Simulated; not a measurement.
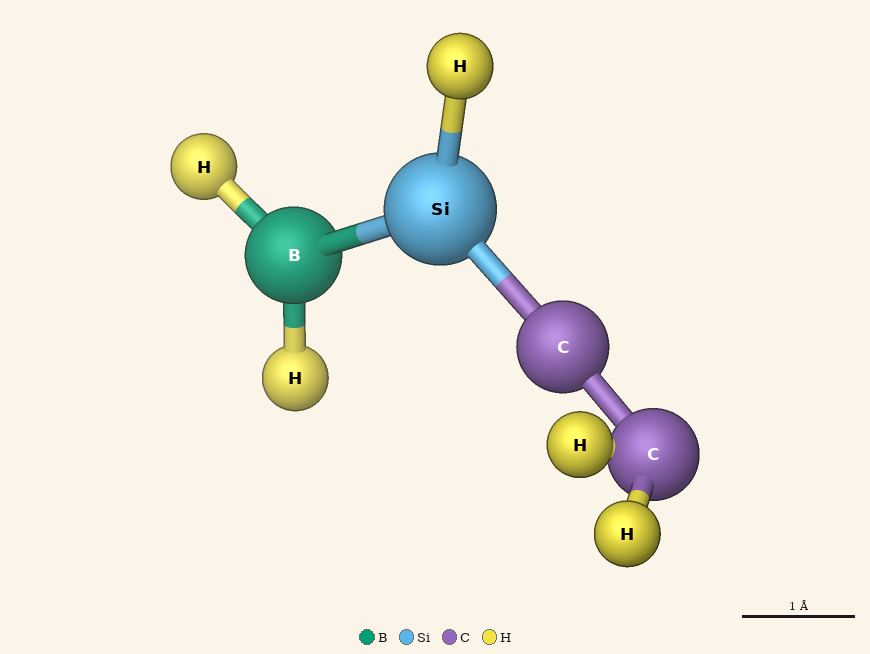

The structure as it stands in the input.

Input:

```yaml
crystal:
  periodic: [false, false, false]
  atoms:
    - {symbol: B, position_ang: [-0.780215, 1.833852, -0.784213]}
    - {symbol: Si, position_ang: [0.455189, 0.334037, -0.894683]}
    - {symbol: C, position_ang: [0.383010, -0.854768, 0.339809]}
    - {symbol: C, position_ang: [0.293310, -1.729896, 1.295269]}
    - {symbol: H, position_ang: [-0.802016, 2.708677, -1.596313]}
    - {symbol: H, position_ang: [-1.534165, 1.859216, 0.140409]}
    - {symbol: H, position_ang: [1.477292, 0.083257, -1.936030]}
    - {symbol: H, position_ang: [0.875522, -1.641463, 2.211954]}
    - {symbol: H, position_ang: [0.658065, -1.119248, 1.328745]}
basis:
  gaussian: {orbitals: def2-SVP}
hamiltonian: {xc: pbe, dispersion: d4}
relax: {f_tol: 0.03, max_steps: 250}
```

It was started with:

```sh
dft run in.yaml --threads 2 --pin off --events-out ev --progress --plain --max-ram 4352MiB
```

Output (its end):

```
mean field -10693.24065376 eV, -392.9693458868 hartree, gradient 2.2e-5 eV, S^2 0.000000; 1 other end points of the search recorded, 0 dependent functions left out
the calculation of the forces begins
reference -10693.24069148 eV, -392.9693472732 hartree; 18, 18 occupied and 67, 67 virtual orbitals, 956 factors
Total energy: -10693.41194307 eV, -392.9756406529 hartree
Atom 0 at    -0.893149     1.837014    -0.928296 Å, force    -0.002396    -0.001071     0.002247 eV/Å
Atom 1 at     0.403733     0.383000    -0.990339 Å, force     0.018487    -0.017553    -0.008813 eV/Å
Atom 2 at     0.598797    -0.621461     0.418514 Å, force    -0.005149     0.014724    -0.010300 eV/Å
Atom 3 at     0.706710    -1.345701     1.511610 Å, force     0.001672    -0.006141     0.011836 eV/Å
Atom 4 at    -1.074180     2.578002    -1.873841 Å, force    -0.000866     0.001131    -0.000987 eV/Å
Atom 5 at    -1.524347     1.983787     0.098845 Å, force     0.000482     0.002014    -0.003115 eV/Å
Atom 6 at     1.298326    -0.004148    -2.131865 Å, force    -0.013883     0.007365     0.016268 eV/Å
Atom 7 at     0.092596    -2.252812     1.679657 Å, force     0.002967     0.004384    -0.003053 eV/Å
Atom 8 at     1.417507    -1.084018     2.320662 Å, force    -0.001314    -0.004853    -0.004084 eV/Å
Dipole moment:     0.099016    -0.201712     0.161015 e Å
```

The run behind this (9 atoms in its input) took 26 s of wall time on 2 threads of Arm Neoverse V1. The host was shared with other jobs. The program was a development build.
